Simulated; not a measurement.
The compound is OsCl2 (1T sheet).

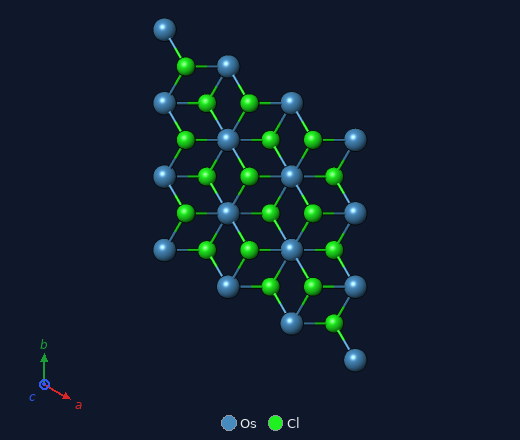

The structure (osmium blue, chlorine green). 3×3×1 cells are drawn. Some periodic images of atoms are drawn too.

The cell holds 3 atoms: 1 Os and 2 Cl. Cell: a = 3.581 Å, b = 3.581 Å, c = 30.112 Å, α = 90.0°, β = 90.0°, γ = 120.0°. Vacuum lies along c.

```
Os Cl
1.0
     0.00000    2.53197    2.53197
     2.53197   -2.53197    0.00000
    17.38504   17.38504  -17.38504
Os Cl
1 2
Direct
  0.00000 0.00000 0.31808
  0.33333 0.66667 0.35570
  0.66667 0.33333 0.28046
```

The structure was relaxed with LDA. The structure was generated from a model, not taken from a measurement. The runs that relaxed it are not among those shown. The program's search for lower electronic states was switched off, so nothing shows that the state found is the lowest. Spin-orbit coupling is left out unless a run names it. PAW set soft_2, made with PBE.

A constrained-RPA run (non-magnetic LDA; Os t2g + anion p, bands v9 to v1, 6×6×1 mesh, medium accuracy) builds 9 functions on bands 8.6 eV wide, with 18.0 electrons in the window. The bare on-site interaction is 12.9 eV and the bare J 0.51 eV.

Q: What U and J survive the screening?

On the Os t2g shell, U = 3.21 eV (25 % of the bare value), U′ = 2.48 eV, J = 0.33 eV.

The parent state is non-magnetic and the interaction static (zero frequency); U depends on the window and the orbitals, so it belongs to this model alone. Spin-orbit coupling, which is strong for atoms this heavy, is left out. A window that holds the anion p bands defines a model with explicit ligands; its U belongs to that model and is not the U of DFT+U.

Cost of the run (SCF and constrained RPA, LDA, OsCl2, 3 atoms, k-mesh 6×6×1, cutoff 420 eV, screening k-mesh 6×6×1): 5.7 min of wall time on 4 threads of Arm Neoverse V1, shared host.

[Paths, hosts, dates, memory and timing lines, banners, echoed tables and standing remarks are left out of the program output.]

[Logs are printed without paths, hosts, clocks, repeated set-up lines and the standing remarks that a program may print on its own settings, such as how far it seeks lower states.]

[Runs of the session that timed out or met a known fault of the program may be left out.]

[Hosts, paths, dates, database ids (printed as entryN), source tags and the programs' standing remarks are cut or masked in the printed files.]
